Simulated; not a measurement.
**C$_{2}$H$_{8}$FGaS (SMILES [CH3][Ga-]([CH3])([F])[SH2+]): density, localisation and related maps**

```xyz
13

C    -1.3933   -1.1945    0.5622
Ga   -0.0948   -0.1034   -0.4301
C     1.7628   -0.4564   -0.9582
F    -0.8877    1.1206   -1.4897
S     0.2841    1.9221    1.2925
H    -0.9865   -1.5325    1.5179
H    -2.3085   -0.6289    0.7465
H    -1.6604   -2.0823   -0.0165
H     1.7907   -1.2124   -1.7471
H     2.3553   -0.8265   -0.1190
H     2.2305    0.4495   -1.3474
H    -0.1039    2.6494    0.2283
H    -0.9678    1.8605    1.7754
```

Geometry: PBE0-D4/def2-TZVP.

Level of theory: RKS PBE0-D4/def2-TZVPP.

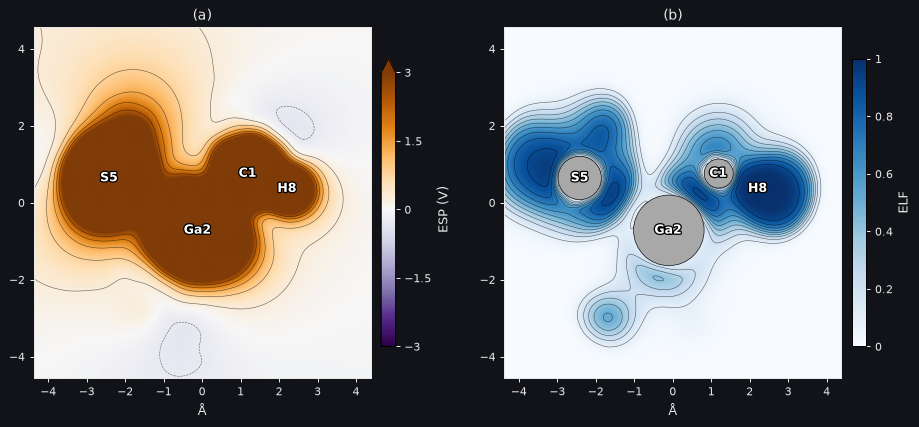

Figure 1. (a) electrostatic potential; (b) electron localisation function on the plane of atoms Ga2, C1 and H8. Grey discs cover the atomic cores in the ELF map.

Read the bonding off the picture.

- The section cuts through C, Ga, S and H sites.
- C–Ga (1.96 Å): the ELF peaks at about 0.90 in the valence shell of C, 0.7 Å from its nucleus, and is about 0.55 at the midpoint.
- Ga–S (2.69 Å): the ELF peaks at about 0.95 in the valence shell of S, 0.9 Å from its nucleus, and is about 0.55 at the midpoint.
- C–H (1.09 Å): the ELF climbs to about 1 towards the hydrogen, as it does in any bond to H (a covalent bond by its length).
- The ELF also peaks beside S5, away from the bonds: lone-pair regions.
- In this plane, outside the dense part of the molecule, the potential is most negative (−0.4 V) near H11, which lies off the plane.

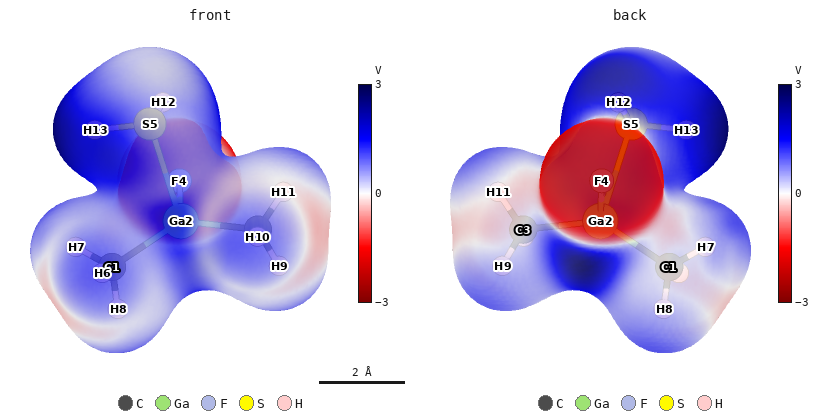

Figure 2. The electrostatic potential painted on the density surface at 0.004 e/bohr³, seen from the front and from behind; red is negative and blue positive.

Which sites attract a positive test charge, and which a negative one?

A positive charge is drawn to the negative regions and a negative charge to the positive ones. The most negative region (about −2.2 V, or −51 kcal/mol for a unit charge) lies over F4, the most positive (about +2.7 V, or +62 kcal/mol for a unit charge) over Ga2 and H13.

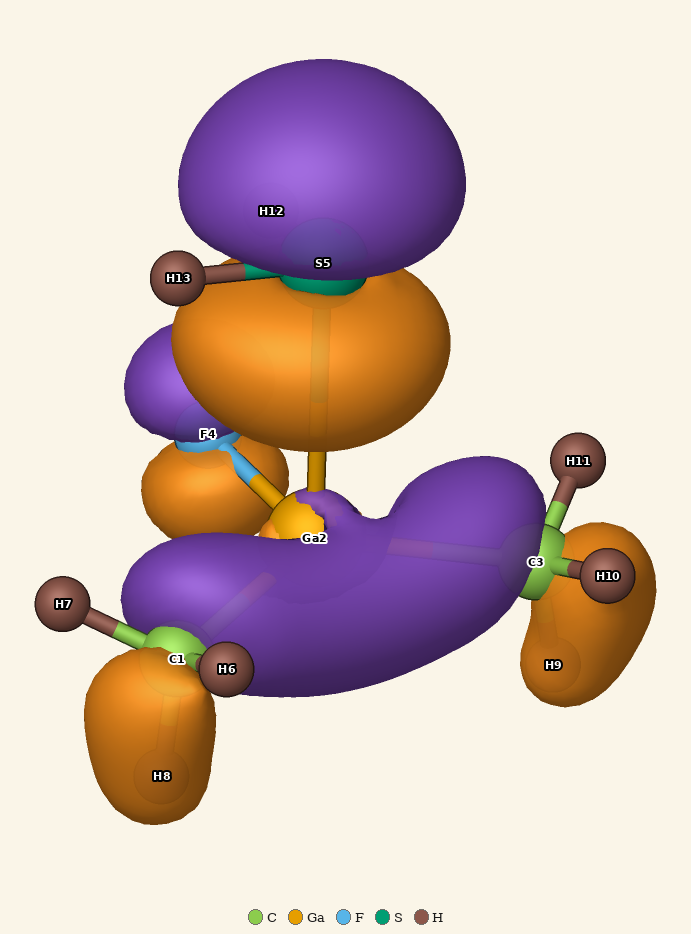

Figure 3. The HOMO−1 at ±0.1 Å⁻³ᐟ² (orange and purple are the two phases), seen at a tilt.

What is the character of this orbital?

Its weight (Hirshfeld) is mainly on S5 (about 50 %), Ga2 (about 10 %), F4 (about 10 %), C3 (about 10 %) and C1 (about 10 %). Its energy is −8.38 eV.

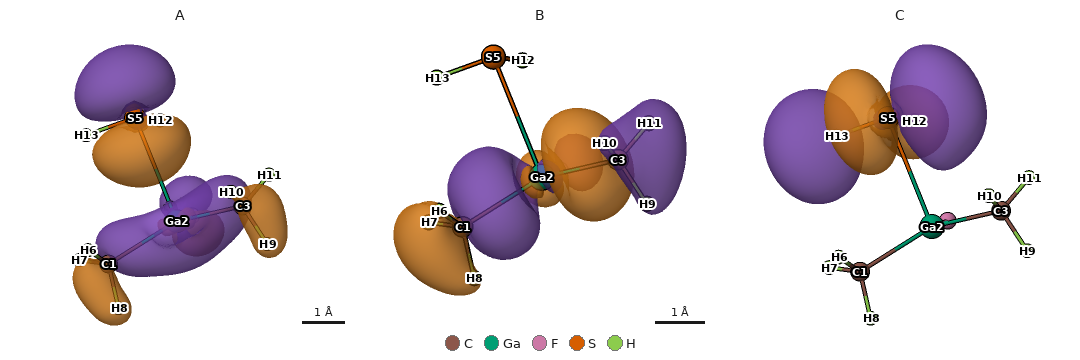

Figure 4. Three frontier orbitals at ±0.1 Å⁻³ᐟ² (orange and purple are the two phases), in no order.

Which picture is the HOMO−1, the HOMO and the LUMO?

A is the HOMO−1 (−8.38 eV). By Hirshfeld shares it lies mainly on S5 (about 50 %), Ga2 (about 10 %), F4 (about 10 %), C3 (about 10 %) and C1 (about 10 %). B is the HOMO (−7.57 eV). Its weight (Hirshfeld) is mainly on C3 (about 25 %), C1 (about 25 %), Ga2 (about 20 %) and F4 (about 10 %). C is the LUMO (−0.28 eV). Its weight (Hirshfeld) is mainly on S5 (about 55 %), H13 (about 25 %) and H12 (about 10 %).

What is the HOMO–LUMO gap?

7.29 eV between the orbital energies.

A run of the PBE0-D4/def2-TZVPP single point behind this (13 atoms in its input) took 3.2 s on 8 threads of Arm Neoverse V1. Launch command: `dft run in.yaml --threads 8 --pin off --events-out ev --progress --plain --max-ram 18278MiB`. The host was shared with other jobs. The program was a development build.
